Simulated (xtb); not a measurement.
Single-point calculation of CH3NOS

The run: single-point calculation of CH3NOS, SMILES NC(O)=S. Method and program: GFN1-xTB, ddCOSMO solvent nitromethane (xtb 6.7.1).

The geometry comes from this level: GFN2-xTB.

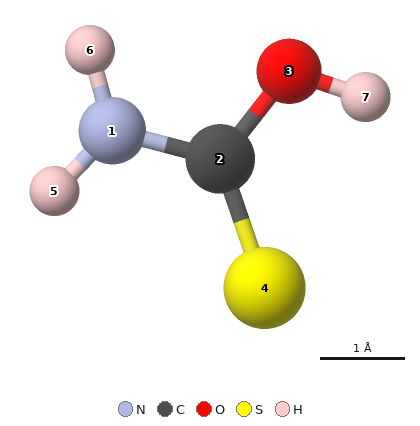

*The structure (ball-and-stick view, seen at a tilt; atoms are numbered from 1 in the order of the input).*

Bond lengths as drawn: C–N 1.34 Å, C–O 1.34 Å, C–S 1.64 Å, H–N 1.00 to 1.01 Å and H–O 0.97 Å.

Results in brief

```csv
quantity,value
outcome,converged
electrons treated,24
total energy,−15.338925 hartree
dispersion energy,−0.001952 hartree
solvation energy,−0.021952 hartree
basis functions,28
HOMO,−10.08 eV
LUMO,−6.67 eV
dipole moment,3.10 D
hardware,"1 thread of Intel Xeon (Granite Rapids), 64 GiB of memory available, shared host"
peak memory,0.078 GiB
```

Input file (start.xyz)
```
7
start
N     -0.47419000     0.93439000    -0.10790000
C     -0.04064000    -0.32265000     0.05625000
O      1.28843000    -0.44493000    -0.03275000
S     -1.03364000    -1.59319000     0.34138000
H     -1.45931000     1.12205000    -0.06560000
H      0.18131000     1.67570000    -0.28908000
H      1.53804000    -1.37138000     0.09769000
```

Command:
```bash
xtb start.xyz --cosmo nitromethane --gfn 1 --parallel 1 > xtb.out 2> xtb.err
```

The program's output
```
* xtb version 6.7.1
   ID    Z sym.   atoms
    1    7 N      1
    2    6 C      2
    3    8 O      3
    4   16 S      4
    5    1 H      5-7

           -------------------------------------------------
          |                Calculation Setup                |
           -------------------------------------------------

          program call               : xtb start.xyz --cosmo nitromethane --gfn 1 --parallel 1
          coordinate file            : start.xyz
          omp threads                :                     1

           -------------------------------------------------
          |                 G F N 1 - x T B                 |
           -------------------------------------------------

      * Hamiltonian:
        H0-scaling (s, p, d)           1.850000    2.250000    2.000000
        zeta-weighting                 0.000000
      * Dispersion:
        s8                             2.400000
        a1                             0.630000
        a2                             5.000000
        s9                             0.000000
      * Repulsion:
        kExp                           1.500000
        rExp                           1.000000
      * Coulomb:
        alpha                          2.000000
        third order                    atomic
        anisotropic                    false
      * Halogen bond correction:
        rad-scale                      1.300000
        damping                        0.440000

      * Solvation model:               COSMO
        Solvent                        nitromethane
        Parameter file                 internal GFN1-xTB/ALPB+COSMO
        Dielectric constant                3.6562E+01
        Reference state                gsolv [1 M gas/solution]
        Free energy shift                  0.0000E+00 Eh       0.0000E+00 kcal/mol
        Temperature                        2.9815E+02 K
        Density                            1.1400E+00 kg/L
        Solvent mass                       6.1040E+01 g/mol
        vdW Radii scaling                  1.0000E+00
        Surface tension                    1.0000E-05 Eh       1.5569E+01 dyn/cm
        Grid points                               230 per atom

          ...................................................
          :                      SETUP                      :
          :.................................................:
          :  # basis functions                  28          :
          :  # atomic orbitals                  27          :
          :  # shells                           15          :
          :  # electrons                        24          :
          :  # halogen bonds                     0          :
          :  max. iterations                   250          :
          :  Hamiltonian                  GFN1-xTB          :
          :  restarted?                      false          :
          :  GBSA solvation                   true          :
          :  PC potential                    false          :
          :  electronic temp.          300.0000000     K    :
          :  accuracy                    1.0000000          :
          :  -> integral cutoff          0.2500000E+02      :
          :  -> integral neglect         0.1000000E-07      :
          :  -> SCF convergence          0.1000000E-05 Eh   :
          :  -> wf. convergence          0.2000000E-04 e    :
          :  Broyden damping             0.4000000          :
          :  net charge                          0          :
          :  unpaired electrons                  0          :
          ...................................................

 iter      E             dE          RMSdq      gap      omega  full diag
   1    -15.3533976 -0.153534E+02  0.712E+00    4.90       0.0  T
   2    -15.4471714 -0.937738E-01  0.433E+00    3.05       1.0  T
   3    -15.4502753 -0.310387E-02  0.223E+00    3.68       1.0  T
   4    -15.4573813 -0.710605E-02  0.243E-01    3.35       1.0  T
   5    -15.4567686  0.612729E-03  0.157E-02    3.42       2.4  T
   6    -15.4567689 -0.274893E-06  0.683E-03    3.41       5.5  T
   7    -15.4567318  0.371013E-04  0.205E-03    3.41      18.4  T
   8    -15.4567351 -0.330290E-05  0.477E-04    3.41      79.2  T
   9    -15.4567373 -0.223739E-05  0.401E-05    3.41     943.7  T
  10    -15.4567373 -0.515522E-07  0.192E-05    3.41    1971.6  T
  11    -15.4567374 -0.480498E-07  0.647E-08    3.41  100000.0  T

   *** convergence criteria satisfied after 11 iterations ***

         #    Occupation            Energy/Eh            Energy/eV
      -------------------------------------------------------------
         1        2.0000           -0.8130787             -22.1250
       ...           ...                  ...                  ...
         6        2.0000           -0.5975963             -16.2614
         7        2.0000           -0.5890760             -16.0296
         8        2.0000           -0.5660061             -15.4018
         9        2.0000           -0.4830971             -13.1457
        10        2.0000           -0.4716233             -12.8335
        11        2.0000           -0.3886262             -10.5751
        12        2.0000           -0.3705198             -10.0824 (HOMO)
        13                         -0.2450831              -6.6690 (LUMO)
        14                         -0.1175823              -3.1996
        15                         -0.1098002              -2.9878
        16                         -0.0937368              -2.5507
        17                         -0.0613218              -1.6686
       ...                                ...                  ...
        27                          0.5773624              15.7108
      -------------------------------------------------------------
                  HL-Gap            0.1254368 Eh            3.4133 eV
             Fermi-level           -0.3078014 Eh           -8.3757 eV

 SCC (total)                   0 d,  0 h,  0 min,  0.033 sec
 SCC setup                      ...        0 min,  0.000 sec (  0.708%)
 Dispersion                     ...        0 min,  0.000 sec (  0.071%)
 classical contributions        ...        0 min,  0.000 sec (  0.030%)
 integral evaluation            ...        0 min,  0.001 sec (  2.736%)
 iterations                     ...        0 min,  0.027 sec ( 83.399%)
 molecular gradient             ...        0 min,  0.003 sec (  9.609%)
 printout                       ...        0 min,  0.001 sec (  3.428%)

         :::::::::::::::::::::::::::::::::::::::::::::::::::::
         ::                     SUMMARY                     ::
         :::::::::::::::::::::::::::::::::::::::::::::::::::::
         :: total energy             -15.338925410300 Eh    ::
         :: total w/o Gsasa/hb       -15.326740844914 Eh    ::
         :: gradient norm              0.015227750866 Eh/a0 ::
         :: HOMO-LUMO gap              3.413308737120 eV    ::
         ::.................................................::
         :: SCC energy               -15.456737396775 Eh    ::
         :: -> electrostatic           0.072212912112 Eh    ::
         :: -> Gsolv                  -0.021952358265 Eh    ::
         ::    -> Gelec               -0.009767792880 Eh    ::
         ::    -> Gsasa               -0.012184565385 Eh    ::
         ::    -> Ghb                  0.000000000000 Eh    ::
         ::    -> Gshift               0.000000000000 Eh    ::
         :: repulsion energy           0.119763792146 Eh    ::
         :: dispersion energy         -0.001951805670 Eh    ::
         :: halogen bond corr.         0.000000000000 Eh    ::
         :: add. restraining           0.000000000000 Eh    ::
         :: total charge               0.000000000000 e     ::
         :::::::::::::::::::::::::::::::::::::::::::::::::::::

           -------------------------------------------------
          |                Property Printout                |
           -------------------------------------------------

    * Orbital Energies and Occupations

         #    Occupation            Energy/Eh            Energy/eV
      -------------------------------------------------------------
         1        2.0000           -0.8130787             -22.1250
         2        2.0000           -0.8109711             -22.0676
         3        2.0000           -0.7920470             -21.5527
         4        2.0000           -0.6743408             -18.3497
         5        2.0000           -0.6148549             -16.7311
         6        2.0000           -0.5975963             -16.2614
         7        2.0000           -0.5890760             -16.0296
         8        2.0000           -0.5660061             -15.4018
         9        2.0000           -0.4830971             -13.1457
        10        2.0000           -0.4716233             -12.8335
        11        2.0000           -0.3886262             -10.5751
        12        2.0000           -0.3705198             -10.0824 (HOMO)
        13                         -0.2450831              -6.6690 (LUMO)
        14                         -0.1175823              -3.1996
        15                         -0.1098002              -2.9878
        16                         -0.0937368              -2.5507
        17                         -0.0613218              -1.6686
        18                          0.0174272               0.4742
        19                          0.0258025               0.7021
        20                          0.0266536               0.7253
        21                          0.0709295               1.9301
        22                          0.2247776               6.1165
        23                          0.2996214               8.1531
       ...                                ...                  ...
        27                          0.5773624              15.7108
      -------------------------------------------------------------
                  HL-Gap            0.1254368 Eh            3.4133 eV
             Fermi-level           -0.3078014 Eh           -8.3757 eV

  Mulliken/CM5 charges         n(s)   n(p)   n(d)
     1N    -0.40183 -0.85925   1.408  3.994  0.000
     2C     0.45594  0.55903   0.997  2.547  0.000
     3O    -0.52994 -0.72416   1.696  4.834  0.000
     4S    -0.40747 -0.42178   1.918  4.501 -0.011
     5H     0.24863  0.44233   0.751  0.000  0.000
     6H     0.25806  0.45295   0.742  0.000  0.000
     7H     0.37661  0.55089   0.623  0.000  0.000

Wiberg/Mayer (AO) data.
largest (>0.10) Wiberg bond orders for each atom

 ---------------------------------------------------------------------------
     #   Z sym  total        # sym  WBO       # sym  WBO       # sym  WBO
 ---------------------------------------------------------------------------
     1   7 N    3.284 --     2 C    1.267     5 H    0.908     6 H    0.905
                             4 S    0.148
     2   6 C    3.877 --     4 S    1.521     1 N    1.267     3 O    1.078
     3   8 O    2.067 --     2 C    1.078     7 H    0.833
     4  16 S    1.845 --     2 C    1.521     1 N    0.148
     5   1 H    0.954 --     1 N    0.908
     6   1 H    0.937 --     1 N    0.905
     7   1 H    0.891 --     3 O    0.833
 ---------------------------------------------------------------------------

Topologies differ in total number of bonds
Writing topology from bond orders to xtbtopo.mol

 dipole moment from electron density (au)
     X       Y       Z
   0.4426   1.1151  -0.2262  total (Debye):    3.103

           -------------------------------------------------
          | TOTAL ENERGY              -15.338925410300 Eh   |
          | GRADIENT NORM               0.015227750866 Eh/α |
          | HOMO-LUMO GAP               3.413308737120 eV   |
           -------------------------------------------------

------------------------------------------------------------------------
------------------------------------------------------------------------
 total:
 *  cpu-time:     0 d,  0 h,  0 min,  0.037 sec
 * ratio c/w:     1.000 speedup
 SCF:
 *  cpu-time:     0 d,  0 h,  0 min,  0.033 sec
 * ratio c/w:     1.000 speedup
```

Standard error
```
normal termination of xtb
```

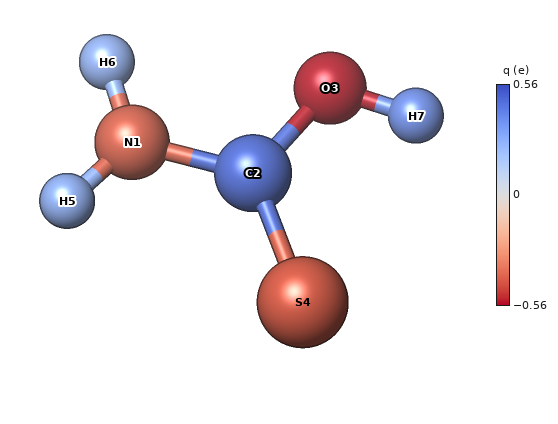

*Mulliken charges, as the colour of each atom (ball-and-stick view, seen at a tilt; atoms are numbered from 1 in the order of the input).*

By element: N −0.40, C +0.46, O −0.53, S −0.41 and H +0.25 to +0.38 e.
